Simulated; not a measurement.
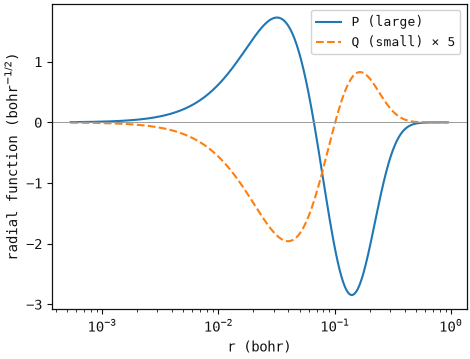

System: the Np⁶⁴⁺ ion, configuration [Ar] 3d10 4s1. The calculation used the in-house radial solver at this level: Dirac Kohn-Sham, PBE, spin-unpolarised, spherical densities, finite nucleus.

The plot shows the large and small radial components of one occupied spinor.

### Which spinor (n, l, j) is it?

It is 3p3/2. The spinor has κ = −2: the large component has l = 1 and 1 radial node (r = 0.0663 bohr), the small one has l = 2. The small component carries 0.97 % of the norm; ⟨r⟩ = 0.150 bohr and the eigenvalue is −8128 eV. The nodes of P give n − l − 1 and its extent picks the shell; Q has as many nodes as P for κ < 0 and one more for κ > 0.

Timing: the run behind this took 0.11 s of wall time on one thread (processor not recorded).
